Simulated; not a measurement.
Run report: AlH$_{2}$OF, molecular dynamics (part 1 of 4)

System: AlH$_{2}$OF.
Method: RKS LDA/6-31G*.

It belongs to a series of runs on one base structure; here: dynamics from the start. Figures and captions count atoms from 1; the log counts them from 0 in places.

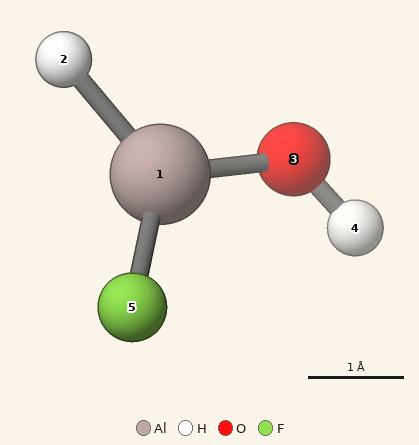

*The starting structure (ball-and-stick view, seen at a tilt; atoms are numbered from 1 in the order of the input). Sticks mark near contacts.*

The input:
```yaml
crystal:
  periodic: [false, false, false]
  atoms:
    - { symbol: Al, position_ang: [0.033815, -0.076792, 0.083835] }
    - { symbol: H, position_ang: [-0.122332, 0.239028, 1.62503] }
    - { symbol: O, position_ang: [1.575606, -0.420437, -0.53477] }
    - { symbol: H, position_ang: [1.712795, -0.620056, -1.478416] }
    - { symbol: F, position_ang: [-1.280484, -0.073643, -0.915579] }
basis:
  gaussian: { orbitals: "6-31G*" }
hamiltonian:
  xc: lda
md:
  timestep: 0.5
  n_steps: 300
  ensemble: nve
  temperature: 700.0
  initial_velocities: maxwell_boltzmann
  seed: 966646
```

Launch command:
```bash
dft run input.yaml --threads 1 --pin off --max-ram 2048MiB --backend cpu --events-out ev --progress --plain --runs-dir out
```

What the program printed:
```
Engine: dft, aarch64-unknown-linux-gnu
Functional definition: SPW92
  exchange = slater_x
  correlation = pw_c
559 factors; their error is unknown
mean field evaluation 1: about -11327.2008 eV, gradient 6.7e1 eV
mean field evaluation 2: about -11269.4936 eV, gradient 1.7e2 eV
mean field evaluation 4: about -11334.2074 eV, gradient 1.9e1 eV
mean field evaluation 8: about -11334.7241 eV, gradient 1.1e-1 eV
mean field evaluation 16: about -11334.7035 eV, gradient 1.2e-5 eV
mean field -11334.70350323 eV, -416.5426708059 hartree, gradient 1.2e-5 eV, S^2 0.000000; 0 other end points of the search recorded, 0 dependent functions left out
the calculation of the forces begins
reference -11334.70354456 eV, -416.5426723244 hartree; 16, 16 occupied and 37, 37 virtual orbitals, 559 factors
md step     0: t =     0.00 fs  T =   700.0 K  F+E_penalty+E_count = -11334.70350323 eV  E_kin = 0.271446 eV  conserved = -11334.43205724 eV  (23 SCF iters)
these checks for a lower state are left out or cut short: starts, cluster_reference, orbital_swaps, neighbouring_geometries, increment
559 factors; their error is unknown
mean field -11334.70109539 eV, -416.5425823192 hartree, gradient 6.5e-6 eV, S^2 0.000000; 0 other end points of the search recorded, 0 dependent functions left out
the calculation of the forces begins
reference -11334.70113676 eV, -416.5425838395 hartree; 16, 16 occupied and 37, 37 virtual orbitals, 559 factors
md step     1: t =     0.50 fs  T =   693.9 K  F+E_penalty+E_count = -11334.70109539 eV  E_kin = 0.269068 eV  conserved = -11334.43202724 eV  (26 SCF iters)
[... from here on the SCF iterations and repeated set-up lines of each step are left out, up to the last step ...]
md step     2: t =     1.00 fs  T =   677.2 K  F+E_penalty+E_count = -11334.69457322 eV  E_kin = 0.262600 eV  conserved = -11334.43197338 eV  (26 SCF iters)
md step     3: t =     1.50 fs  T =   652.0 K  F+E_penalty+E_count = -11334.68473328 eV  E_kin = 0.252822 eV  conserved = -11334.43191127 eV  (26 SCF iters)
md step     4: t =     2.00 fs  T =   620.6 K  F+E_penalty+E_count = -11334.67251535 eV  E_kin = 0.240659 eV  conserved = -11334.43185619 eV  (26 SCF iters)
md step     5: t =     2.50 fs  T =   585.3 K  F+E_penalty+E_count = -11334.65877083 eV  E_kin = 0.226955 eV  conserved = -11334.43181599 eV  (26 SCF iters)
md step     6: t =     3.00 fs  T =   547.6 K  F+E_penalty+E_count = -11334.64414118 eV  E_kin = 0.212352 eV  conserved = -11334.43178904 eV  (25 SCF iters)
md step     7: t =     3.50 fs  T =   508.8 K  F+E_penalty+E_count = -11334.62907554 eV  E_kin = 0.197307 eV  conserved = -11334.43176858 eV  (26 SCF iters)
md step     8: t =     4.00 fs  T =   469.8 K  F+E_penalty+E_count = -11334.61392839 eV  E_kin = 0.182180 eV  conserved = -11334.43174873 eV  (26 SCF iters)
md step     9: t =     4.50 fs  T =   431.5 K  F+E_penalty+E_count = -11334.59904347 eV  E_kin = 0.167315 eV  conserved = -11334.43172877 eV  (26 SCF iters)
md step    10: t =     5.00 fs  T =   394.7 K  F+E_penalty+E_count = -11334.58476106 eV  E_kin = 0.153048 eV  conserved = -11334.43171299 eV  (25 SCF iters)
md step    11: t =     5.50 fs  T =   360.1 K  F+E_penalty+E_count = -11334.57134841 eV  E_kin = 0.139641 eV  conserved = -11334.43170744 eV  (27 SCF iters)
md step    12: t =     6.00 fs  T =   328.0 K  F+E_penalty+E_count = -11334.55890242 eV  E_kin = 0.127186 eV  conserved = -11334.43171622 eV  (26 SCF iters)
md step    13: t =     6.50 fs  T =   298.0 K  F+E_penalty+E_count = -11334.54728448 eV  E_kin = 0.115546 eV  conserved = -11334.43173855 eV  (26 SCF iters)
md step    14: t =     7.00 fs  T =   269.1 K  F+E_penalty+E_count = -11334.53613234 eV  E_kin = 0.104364 eV  conserved = -11334.43176803 eV  (27 SCF iters)
md step    15: t =     7.50 fs  T =   240.3 K  F+E_penalty+E_count = -11334.52496364 eV  E_kin = 0.093170 eV  conserved = -11334.43179399 eV  (26 SCF iters)
md step    16: t =     8.00 fs  T =   210.3 K  F+E_penalty+E_count = -11334.51335179 eV  E_kin = 0.081548 eV  conserved = -11334.43180331 eV  (26 SCF iters)
md step    17: t =     8.50 fs  T =   178.8 K  F+E_penalty+E_count = -11334.50112891 eV  E_kin = 0.069342 eV  conserved = -11334.43178683 eV  (25 SCF iters)
md step    18: t =     9.00 fs  T =   146.5 K  F+E_penalty+E_count = -11334.48853487 eV  E_kin = 0.056792 eV  conserved = -11334.43174297 eV  (27 SCF iters)
md step    19: t =     9.50 fs  T =   114.9 K  F+E_penalty+E_count = -11334.47623983 eV  E_kin = 0.044559 eV  conserved = -11334.43168113 eV  (27 SCF iters)
md step    20: t =    10.00 fs  T =    86.6 K  F+E_penalty+E_count = -11334.46519801 eV  E_kin = 0.033579 eV  conserved = -11334.43161900 eV  (26 SCF iters)
md step    21: t =    10.50 fs  T =    63.9 K  F+E_penalty+E_count = -11334.45637310 eV  E_kin = 0.024798 eV  conserved = -11334.43157493 eV  (27 SCF iters)
md step    22: t =    11.00 fs  T =    48.7 K  F+E_penalty+E_count = -11334.45045441 eV  E_kin = 0.018896 eV  conserved = -11334.43155861 eV  (21 SCF iters)
md step    23: t =    11.50 fs  T =    41.6 K  F+E_penalty+E_count = -11334.44770407 eV  E_kin = 0.016137 eV  conserved = -11334.43156703 eV  (20 SCF iters)
md step    24: t =    12.00 fs  T =    42.3 K  F+E_penalty+E_count = -11334.44800234 eV  E_kin = 0.016415 eV  conserved = -11334.43158708 eV  (20 SCF iters)
md step    25: t =    12.50 fs  T =    50.1 K  F+E_penalty+E_count = -11334.45104370 eV  E_kin = 0.019439 eV  conserved = -11334.43160470 eV  (21 SCF iters)
md step    26: t =    13.00 fs  T =    64.3 K  F+E_penalty+E_count = -11334.45655123 eV  E_kin = 0.024938 eV  conserved = -11334.43161290 eV  (21 SCF iters)
md step    27: t =    13.50 fs  T =    84.5 K  F+E_penalty+E_count = -11334.46438726 eV  E_kin = 0.032773 eV  conserved = -11334.43161432 eV  (20 SCF iters)
md step    28: t =    14.00 fs  T =   110.6 K  F+E_penalty+E_count = -11334.47451703 eV  E_kin = 0.042899 eV  conserved = -11334.43161851 eV  (21 SCF iters)
md step    29: t =    14.50 fs  T =   142.4 K  F+E_penalty+E_count = -11334.48686502 eV  E_kin = 0.055229 eV  conserved = -11334.43163584 eV  (22 SCF iters)
md step    30: t =    15.00 fs  T =   179.2 K  F+E_penalty+E_count = -11334.50115215 eV  E_kin = 0.069479 eV  conserved = -11334.43167273 eV  (22 SCF iters)
md step    31: t =    15.50 fs  T =   219.4 K  F+E_penalty+E_count = -11334.51679650 eV  E_kin = 0.085069 eV  conserved = -11334.43172781 eV  (26 SCF iters)
md step    32: t =    16.00 fs  T =   260.8 K  F+E_penalty+E_count = -11334.53293382 eV  E_kin = 0.101141 eV  conserved = -11334.43179251 eV  (26 SCF iters)
md step    33: t =    16.50 fs  T =   301.0 K  F+E_penalty+E_count = -11334.54856165 eV  E_kin = 0.116710 eV  conserved = -11334.43185152 eV  (26 SCF iters)
md step    34: t =    17.00 fs  T =   337.5 K  F+E_penalty+E_count = -11334.56277475 eV  E_kin = 0.130885 eV  conserved = -11334.43188926 eV  (26 SCF iters)
md step    35: t =    17.50 fs  T =   369.0 K  F+E_penalty+E_count = -11334.57500589 eV  E_kin = 0.143110 eV  conserved = -11334.43189591 eV  (27 SCF iters)
md step    36: t =    18.00 fs  T =   395.3 K  F+E_penalty+E_count = -11334.58517368 eV  E_kin = 0.153301 eV  conserved = -11334.43187283 eV  (26 SCF iters)
md step    37: t =    18.50 fs  T =   417.3 K  F+E_penalty+E_count = -11334.59365729 eV  E_kin = 0.161824 eV  conserved = -11334.43183312 eV  (26 SCF iters)
md step    38: t =    19.00 fs  T =   436.6 K  F+E_penalty+E_count = -11334.60109214 eV  E_kin = 0.169296 eV  conserved = -11334.43179580 eV  (24 SCF iters)
md step    39: t =    19.50 fs  T =   454.6 K  F+E_penalty+E_count = -11334.60807612 eV  E_kin = 0.176300 eV  conserved = -11334.43177648 eV  (26 SCF iters)
md step    40: t =    20.00 fs  T =   472.3 K  F+E_penalty+E_count = -11334.61493097 eV  E_kin = 0.183151 eV  conserved = -11334.43178003 eV  (26 SCF iters)
md step    41: t =    20.50 fs  T =   489.5 K  F+E_penalty+E_count = -11334.62162931 eV  E_kin = 0.189830 eV  conserved = -11334.43179977 eV  (26 SCF iters)
md step    42: t =    21.00 fs  T =   505.6 K  F+E_penalty+E_count = -11334.62789411 eV  E_kin = 0.196070 eV  conserved = -11334.43182430 eV  (27 SCF iters)
md step    43: t =    21.50 fs  T =   519.7 K  F+E_penalty+E_count = -11334.63337416 eV  E_kin = 0.201530 eV  conserved = -11334.43184456 eV  (26 SCF iters)
md step    44: t =    22.00 fs  T =   531.0 K  F+E_penalty+E_count = -11334.63778094 eV  E_kin = 0.205922 eV  conserved = -11334.43185855 eV  (26 SCF iters)
md step    45: t =    22.50 fs  T =   539.1 K  F+E_penalty+E_count = -11334.64092131 eV  E_kin = 0.209051 eV  conserved = -11334.43187011 eV  (26 SCF iters)
md step    46: t =    23.00 fs  T =   543.5 K  F+E_penalty+E_count = -11334.64263930 eV  E_kin = 0.210755 eV  conserved = -11334.43188451 eV  (26 SCF iters)
md step    47: t =    23.50 fs  T =   543.7 K  F+E_penalty+E_count = -11334.64272818 eV  E_kin = 0.210823 eV  conserved = -11334.43190508 eV  (26 SCF iters)
md step    48: t =    24.00 fs  T =   538.8 K  F+E_penalty+E_count = -11334.64087604 eV  E_kin = 0.208946 eV  conserved = -11334.43193031 eV  (26 SCF iters)
md step    49: t =    24.50 fs  T =   528.0 K  F+E_penalty+E_count = -11334.63668752 eV  E_kin = 0.204734 eV  conserved = -11334.43195351 eV  (27 SCF iters)
md step    50: t =    25.00 fs  T =   510.1 K  F+E_penalty+E_count = -11334.62978994 eV  E_kin = 0.197825 eV  conserved = -11334.43196448 eV  (26 SCF iters)
md step    51: t =    25.50 fs  T =   484.9 K  F+E_penalty+E_count = -11334.61999730 eV  E_kin = 0.188045 eV  conserved = -11334.43195256 eV  (26 SCF iters)
md step    52: t =    26.00 fs  T =   452.7 K  F+E_penalty+E_count = -11334.60747705 eV  E_kin = 0.175565 eV  conserved = -11334.43191205 eV  (26 SCF iters)
md step    53: t =    26.50 fs  T =   415.2 K  F+E_penalty+E_count = -11334.59284263 eV  E_kin = 0.160997 eV  conserved = -11334.43184594 eV  (26 SCF iters)
md step    54: t =    27.00 fs  T =   374.8 K  F+E_penalty+E_count = -11334.57710848 eV  E_kin = 0.145341 eV  conserved = -11334.43176707 eV  (26 SCF iters)
md step    55: t =    27.50 fs  T =   334.7 K  F+E_penalty+E_count = -11334.56149345 eV  E_kin = 0.129800 eV  conserved = -11334.43169385 eV  (26 SCF iters)
md step    56: t =    28.00 fs  T =   297.8 K  F+E_penalty+E_count = -11334.54713808 eV  E_kin = 0.115495 eV  conserved = -11334.43164264 eV  (26 SCF iters)
md step    57: t =    28.50 fs  T =   266.2 K  F+E_penalty+E_count = -11334.53485735 eV  E_kin = 0.103238 eV  conserved = -11334.43161924 eV  (24 SCF iters)
md step    58: t =    29.00 fs  T =   240.9 K  F+E_penalty+E_count = -11334.52504521 eV  E_kin = 0.093427 eV  conserved = -11334.43161829 eV  (26 SCF iters)
md step    59: t =    29.50 fs  T =   222.1 K  F+E_penalty+E_count = -11334.51775442 eV  E_kin = 0.086127 eV  conserved = -11334.43162721 eV  (25 SCF iters)
md step    60: t =    30.00 fs  T =   209.5 K  F+E_penalty+E_count = -11334.51288166 eV  E_kin = 0.081247 eV  conserved = -11334.43163476 eV  (25 SCF iters)
md step    61: t =    30.50 fs  T =   202.9 K  F+E_penalty+E_count = -11334.51033569 eV  E_kin = 0.078699 eV  conserved = -11334.43163716 eV  (25 SCF iters)
md step    62: t =    31.00 fs  T =   202.3 K  F+E_penalty+E_count = -11334.51009941 eV  E_kin = 0.078462 eV  conserved = -11334.43163765 eV  (25 SCF iters)
md step    63: t =    31.50 fs  T =   207.7 K  F+E_penalty+E_count = -11334.51217586 eV  E_kin = 0.080532 eV  conserved = -11334.43164434 eV  (26 SCF iters)
md step    64: t =    32.00 fs  T =   218.7 K  F+E_penalty+E_count = -11334.51646475 eV  E_kin = 0.084800 eV  conserved = -11334.43166473 eV  (27 SCF iters)
md step    65: t =    32.50 fs  T =   234.5 K  F+E_penalty+E_count = -11334.52264651 eV  E_kin = 0.090945 eV  conserved = -11334.43170169 eV  (26 SCF iters)
md step    66: t =    33.00 fs  T =   253.7 K  F+E_penalty+E_count = -11334.53013703 eV  E_kin = 0.098385 eV  conserved = -11334.43175181 eV  (26 SCF iters)
md step    67: t =    33.50 fs  T =   274.2 K  F+E_penalty+E_count = -11334.53814389 eV  E_kin = 0.106339 eV  conserved = -11334.43180520 eV  (26 SCF iters)
md step    68: t =    34.00 fs  T =   293.9 K  F+E_penalty+E_count = -11334.54582174 eV  E_kin = 0.113973 eV  conserved = -11334.43184860 eV  (26 SCF iters)
md step    69: t =    34.50 fs  T =   311.0 K  F+E_penalty+E_count = -11334.55248503 eV  E_kin = 0.120616 eV  conserved = -11334.43186885 eV  (26 SCF iters)
md step    70: t =    35.00 fs  T =   324.8 K  F+E_penalty+E_count = -11334.55781259 eV  E_kin = 0.125954 eV  conserved = -11334.43185846 eV  (26 SCF iters)
md step    71: t =    35.50 fs  T =   335.6 K  F+E_penalty+E_count = -11334.56196166 eV  E_kin = 0.130142 eV  conserved = -11334.43181974 eV  (26 SCF iters)
md step    72: t =    36.00 fs  T =   344.9 K  F+E_penalty+E_count = -11334.56552895 eV  E_kin = 0.133763 eV  conserved = -11334.43176546 eV  (26 SCF iters)
md step    73: t =    36.50 fs  T =   354.9 K  F+E_penalty+E_count = -11334.56934999 eV  E_kin = 0.137635 eV  conserved = -11334.43171471 eV  (26 SCF iters)
md step    74: t =    37.00 fs  T =   367.5 K  F+E_penalty+E_count = -11334.57420306 eV  E_kin = 0.142518 eV  conserved = -11334.43168502 eV  (26 SCF iters)
md step    75: t =    37.50 fs  T =   383.9 K  F+E_penalty+E_count = -11334.58053822 eV  E_kin = 0.148853 eV  conserved = -11334.43168498 eV  (26 SCF iters)
md step    76: t =    38.00 fs  T =   403.9 K  F+E_penalty+E_count = -11334.58834394 eV  E_kin = 0.156632 eV  conserved = -11334.43171156 eV  (24 SCF iters)
md step    77: t =    38.50 fs  T =   426.6 K  F+E_penalty+E_count = -11334.59719224 eV  E_kin = 0.165439 eV  conserved = -11334.43175340 eV  (26 SCF iters)
md step    78: t =    39.00 fs  T =   450.3 K  F+E_penalty+E_count = -11334.60641254 eV  E_kin = 0.174615 eV  conserved = -11334.43179740 eV  (26 SCF iters)
md step    79: t =    39.50 fs  T =   473.1 K  F+E_penalty+E_count = -11334.61529524 eV  E_kin = 0.183461 eV  conserved = -11334.43183441 eV  (26 SCF iters)
md step    80: t =    40.00 fs  T =   493.5 K  F+E_penalty+E_count = -11334.62323693 eV  E_kin = 0.191376 eV  conserved = -11334.43186116 eV  (26 SCF iters)
md step    81: t =    40.50 fs  T =   510.4 K  F+E_penalty+E_count = -11334.62979231 eV  E_kin = 0.197913 eV  conserved = -11334.43187939 eV  (26 SCF iters)
md step    82: t =    41.00 fs  T =   522.9 K  F+E_penalty+E_count = -11334.63464752 eV  E_kin = 0.202754 eV  conserved = -11334.43189317 eV  (27 SCF iters)
md step    83: t =    41.50 fs  T =   530.3 K  F+E_penalty+E_count = -11334.63755837 eV  E_kin = 0.205653 eV  conserved = -11334.43190570 eV  (26 SCF iters)
md step    84: t =    42.00 fs  T =   532.2 K  F+E_penalty+E_count = -11334.63830085 eV  E_kin = 0.206383 eV  conserved = -11334.43191744 eV  (26 SCF iters)
md step    85: t =    42.50 fs  T =   528.0 K  F+E_penalty+E_count = -11334.63666632 eV  E_kin = 0.204741 eV  conserved = -11334.43192501 eV  (26 SCF iters)
md step    86: t =    43.00 fs  T =   517.3 K  F+E_penalty+E_count = -11334.63251418 eV  E_kin = 0.200592 eV  conserved = -11334.43192259 eV  (26 SCF iters)
md step    87: t =    43.50 fs  T =   500.2 K  F+E_penalty+E_count = -11334.62586580 eV  E_kin = 0.193962 eV  conserved = -11334.43190409 eV  (26 SCF iters)
md step    88: t =    44.00 fs  T =   477.4 K  F+E_penalty+E_count = -11334.61700005 eV  E_kin = 0.185133 eV  conserved = -11334.43186666 eV  (26 SCF iters)
md step    89: t =    44.50 fs  T =   450.5 K  F+E_penalty+E_count = -11334.60649410 eV  E_kin = 0.174680 eV  conserved = -11334.43181416 eV  (26 SCF iters)
md step    90: t =    45.00 fs  T =   421.4 K  F+E_penalty+E_count = -11334.59516045 eV  E_kin = 0.163403 eV  conserved = -11334.43175738 eV  (27 SCF iters)
md step    91: t =    45.50 fs  T =   392.4 K  F+E_penalty+E_count = -11334.58387607 eV  E_kin = 0.152165 eV  conserved = -11334.43171114 eV  (27 SCF iters)
md step    92: t =    46.00 fs  T =   365.3 K  F+E_penalty+E_count = -11334.57335725 eV  E_kin = 0.141670 eV  conserved = -11334.43168684 eV  (26 SCF iters)
md step    93: t =    46.50 fs  T =   341.2 K  F+E_penalty+E_count = -11334.56398360 eV  E_kin = 0.132296 eV  conserved = -11334.43168712 eV  (27 SCF iters)
md step    94: t =    47.00 fs  T =   319.9 K  F+E_penalty+E_count = -11334.55575714 eV  E_kin = 0.124052 eV  conserved = -11334.43170506 eV  (26 SCF iters)
md step    95: t =    47.50 fs  T =   300.9 K  F+E_penalty+E_count = -11334.54841126 eV  E_kin = 0.116684 eV  conserved = -11334.43172730 eV  (25 SCF iters)
md step    96: t =    48.00 fs  T =   283.3 K  F+E_penalty+E_count = -11334.54160697 eV  E_kin = 0.109864 eV  conserved = -11334.43174304 eV  (27 SCF iters)
md step    97: t =    48.50 fs  T =   266.5 K  F+E_penalty+E_count = -11334.53510440 eV  E_kin = 0.103357 eV  conserved = -11334.43174771 eV  (26 SCF iters)
md step    98: t =    49.00 fs  T =   250.4 K  F+E_penalty+E_count = -11334.52883594 eV  E_kin = 0.097092 eV  conserved = -11334.43174379 eV  (26 SCF iters)
md step    99: t =    49.50 fs  T =   235.0 K  F+E_penalty+E_count = -11334.52286643 eV  E_kin = 0.091128 eV  conserved = -11334.43173855 eV  (27 SCF iters)
md step   100: t =    50.00 fs  T =   220.6 K  F+E_penalty+E_count = -11334.51728228 eV  E_kin = 0.085543 eV  conserved = -11334.43173926 eV  (27 SCF iters)
md step   101: t =    50.50 fs  T =   207.2 K  F+E_penalty+E_count = -11334.51207872 eV  E_kin = 0.080329 eV  conserved = -11334.43174933 eV  (27 SCF iters)
md step   102: t =    51.00 fs  T =   194.3 K  F+E_penalty+E_count = -11334.50710581 eV  E_kin = 0.075339 eV  conserved = -11334.43176638 eV  (26 SCF iters)
md step   103: t =    51.50 fs  T =   181.3 K  F+E_penalty+E_count = -11334.50210532 eV  E_kin = 0.070323 eV  conserved = -11334.43178248 eV  (27 SCF iters)
md step   104: t =    52.00 fs  T =   167.7 K  F+E_penalty+E_count = -11334.49683596 eV  E_kin = 0.065050 eV  conserved = -11334.43178641 eV  (25 SCF iters)
md step   105: t =    52.50 fs  T =   153.4 K  F+E_penalty+E_count = -11334.49124818 eV  E_kin = 0.059480 eV  conserved = -11334.43176818 eV  (27 SCF iters)
md step   106: t =    53.00 fs  T =   139.0 K  F+E_penalty+E_count = -11334.48563800 eV  E_kin = 0.053914 eV  conserved = -11334.43172429 eV  (26 SCF iters)
md step   107: t =    53.50 fs  T =   126.5 K  F+E_penalty+E_count = -11334.48069807 eV  E_kin = 0.049036 eV  conserved = -11334.43166161 eV  (26 SCF iters)
md step   108: t =    54.00 fs  T =   118.1 K  F+E_penalty+E_count = -11334.47740802 eV  E_kin = 0.045811 eV  conserved = -11334.43159705 eV  (26 SCF iters)
md step   109: t =    54.50 fs  T =   116.6 K  F+E_penalty+E_count = -11334.47677180 eV  E_kin = 0.045220 eV  conserved = -11334.43155159 eV  (26 SCF iters)
md step   110: t =    55.00 fs  T =   123.7 K  F+E_penalty+E_count = -11334.47949525 eV  E_kin = 0.047954 eV  conserved = -11334.43154084 eV  (26 SCF iters)
md step   111: t =    55.50 fs  T =   139.7 K  F+E_penalty+E_count = -11334.48574731 eV  E_kin = 0.054180 eV  conserved = -11334.43156748 eV  (26 SCF iters)
md step   112: t =    56.00 fs  T =   163.7 K  F+E_penalty+E_count = -11334.49511828 eV  E_kin = 0.063498 eV  conserved = -11334.43162051 eV  (27 SCF iters)
md step   113: t =    56.50 fs  T =   193.7 K  F+E_penalty+E_count = -11334.50678660 eV  E_kin = 0.075105 eV  conserved = -11334.43168168 eV  (26 SCF iters)
md step   114: t =    57.00 fs  T =   227.1 K  F+E_penalty+E_count = -11334.51979834 eV  E_kin = 0.088064 eV  conserved = -11334.43173444 eV  (24 SCF iters)
md step   115: t =    57.50 fs  T =   261.9 K  F+E_penalty+E_count = -11334.53332241 eV  E_kin = 0.101552 eV  conserved = -11334.43177045 eV  (25 SCF iters)
md step   116: t =    58.00 fs  T =   296.5 K  F+E_penalty+E_count = -11334.54678311 eV  E_kin = 0.114993 eV  conserved = -11334.43179047 eV  (26 SCF iters)
md step   117: t =    58.50 fs  T =   330.2 K  F+E_penalty+E_count = -11334.55985099 eV  E_kin = 0.128050 eV  conserved = -11334.43180136 eV  (26 SCF iters)
md step   118: t =    59.00 fs  T =   362.4 K  F+E_penalty+E_count = -11334.57233815 eV  E_kin = 0.140527 eV  conserved = -11334.43181139 eV  (26 SCF iters)
md step   119: t =    59.50 fs  T =   392.6 K  F+E_penalty+E_count = -11334.58407193 eV  E_kin = 0.152246 eV  conserved = -11334.43182583 eV  (26 SCF iters)
md step   120: t =    60.00 fs  T =   420.3 K  F+E_penalty+E_count = -11334.59481432 eV  E_kin = 0.162970 eV  conserved = -11334.43184458 eV  (25 SCF iters)
md step   121: t =    60.50 fs  T =   444.6 K  F+E_penalty+E_count = -11334.60426575 eV  E_kin = 0.172404 eV  conserved = -11334.43186212 eV  (25 SCF iters)
md step   122: t =    61.00 fs  T =   464.9 K  F+E_penalty+E_count = -11334.61215405 eV  E_kin = 0.180284 eV  conserved = -11334.43186974 eV  (27 SCF iters)
md step   123: t =    61.50 fs  T =   481.0 K  F+E_penalty+E_count = -11334.61836995 eV  E_kin = 0.186510 eV  conserved = -11334.43186034 eV  (26 SCF iters)
```

Timing: the LDA/6-31G* dynamics run behind this (5 atoms in its input) took 3.3 min on one thread of Arm Neoverse V2, with a peak memory of 0.092 GiB. The host was shared, and the program was a development build.
